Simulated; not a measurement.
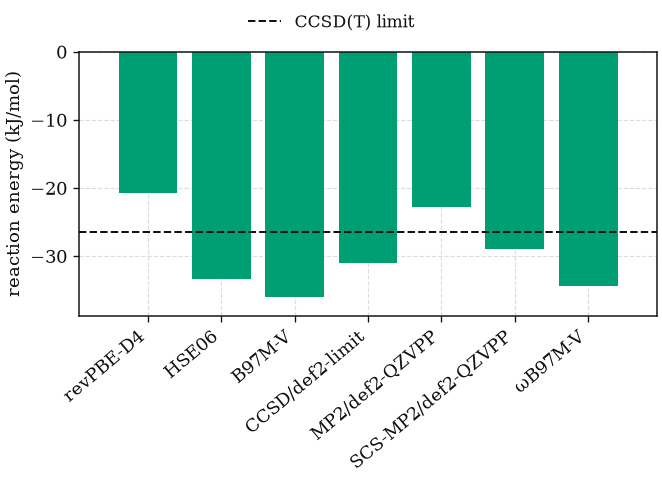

Electronic reaction energy of C₂H₈N₂Si (CN(C)[Si]N) [singlet] + H₂O (O) → SiNH₃O (N[Si]O) [singlet] + C₂H₇N (CNC) (SMILES in brackets) at several levels (functionals in def2-TZVPP unless a basis is named), isolated molecules at PBE0-D4 triple-zeta geometries, minima by their frequencies, no zero-point or thermal terms. The line is frozen-core CCSD(T) at the basis limit (MP2 extrapolated from triple and quadruple zeta, plus CCSD(T) less MP2 in a smaller set). No dispersion term is added to HSE06. The distance of MP2/def2-QZVPP and SCS-MP2/def2-QZVPP to the limit includes basis error.

What do zero-point energy and temperature add?

Zero-point change 5.2 kJ/mol; at 298.15 K and 1 bar the CCSD(T) limit plus thermal terms gives an enthalpy of reaction of −25.0 and a free energy of −28.9 kJ/mol (harmonic PBE0-D4 modes, ideal gas).

Give the values.

| level | kJ/mol | less CCSD(T) limit |
| --- | --- | --- |
| revPBE-D4 | −20.7 | 5.8 |
| HSE06 | −33.4 | −6.9 |
| B97M-V | −36.0 | −9.5 |
| CCSD/def2-limit | −31.0 | −4.5 |
| MP2/def2-QZVPP | −22.8 | 3.7 |
| SCS-MP2/def2-QZVPP | −29.0 | −2.5 |
| ωB97M-V | −34.5 | −8.0 |
| CCSD(T) limit | −26.5 | 0.0 |

Caveats: one conformer of each flexible molecule.
